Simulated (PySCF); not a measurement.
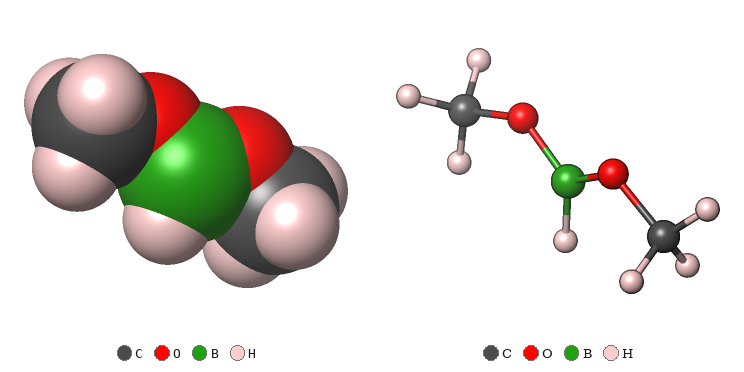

The same structure drawn twice, from different directions.

Geometry: a frame of a GFN2-xTB molecular-dynamics simulation, not a minimum.

Question: What is the molecular formula?

Answer: C₂H₇BO₂, 12 atoms: 2 carbon, 7 hydrogen, 1 boron and 2 oxygen.

Question: How many bonds of each kind are drawn?

Answer: 6 C–H, 2 C–O, 2 B–O, 1 B–H.

Question: Describe its rings.

Answer: It has no ring.

Question: What is its SMILES?

Answer: COBOC

Cost: the PBE0/pcSseg-1 NMR shielding run behind this (12 atoms in its input) took 19 s of wall time on one thread (processor not recorded).
